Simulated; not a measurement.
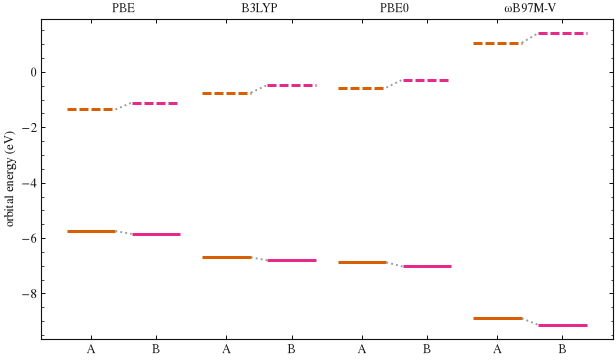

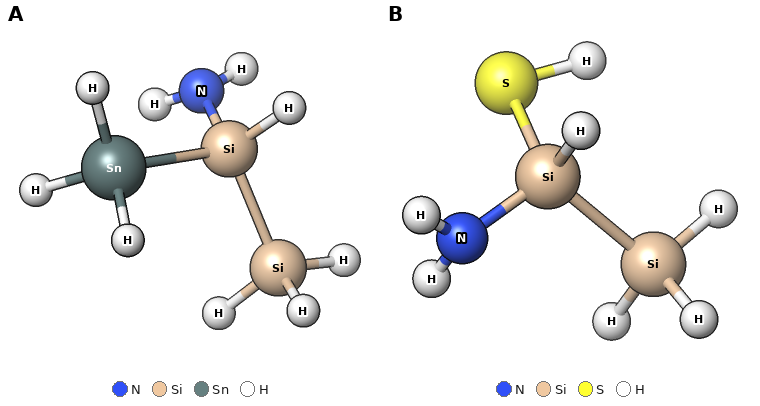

One change: A, SnSi₂NH₉ (SMILES N[Si@H]([SiH3])[SnH3]), becomes B, Si₂NH₇S (SMILES N[Si@@H]([SiH3])S). SnH₃ on Si is replaced by SH. HOMO (solid) and LUMO (dashed) computed in def2-TZVPP at PBE0-D4/def2-TZVP geometries, both minima by their frequencies, gas phase. Empty levels above zero depend strongly on the basis.

Question: What does the change do to HOMO and LUMO?

Answer: PBE: the HOMO falls by 0.10 eV, the LUMO rises by 0.25 eV, and the separation goes from 4.39 to 4.74 eV. B3LYP: the HOMO falls by 0.11 eV, the LUMO rises by 0.27 eV, and the separation goes from 5.94 to 6.33 eV. PBE0: the HOMO falls by 0.15 eV, the LUMO rises by 0.29 eV, and the separation goes from 6.31 to 6.75 eV. ωB97M-V: the HOMO falls by 0.23 eV, the LUMO rises by 0.35 eV, and the separation goes from 9.94 to 10.53 eV.

Question: Do the functionals agree on the effect?

Answer: They agree on the direction for both levels; the HOMO shift lies between −0.23 and −0.10 eV and the LUMO shift between 0.25 and 0.35 eV, while the separations themselves differ by up to 5.8 eV between functionals.

Known limits of this run: core potentials past krypton; spin-orbit coupling is left out, and with Sn it can shift these values.
